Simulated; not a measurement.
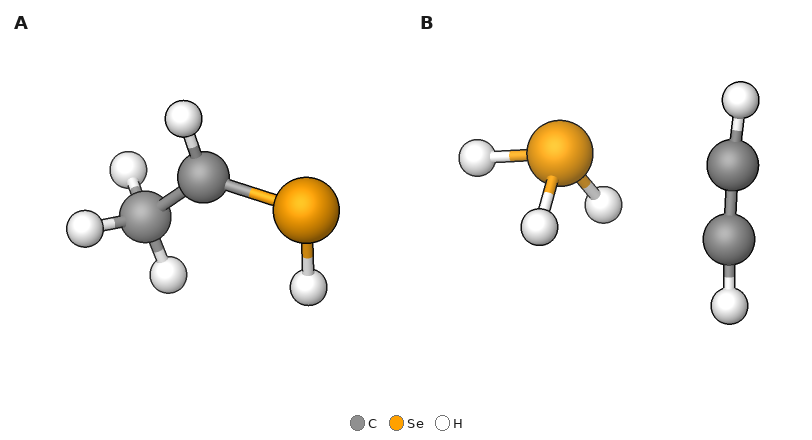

2 stationary structures of one formula. The species has charge +1 and is a spin singlet. Geometries: PBE0-D4/def2-TZVP. Electronic energies: PBE-D4/def2-TZVPP, without zero-point energy. No frequency run is at hand to confirm each as a minimum. Each is one conformer, not always the lowest.

Rank them by energy, lowest first.

Answer. A is lowest (Cs); B lies 240.4 kJ/mol above it (Cs).

Of two timed runs behind this (PBE-D4/def2-TZVPP; inputs of 8 atoms), the shorter needed 2.7 s of wall time and the longer 3 s, on 2 threads of Intel Xeon Platinum 8259CL. The hosts were shared, and the program was a development build.
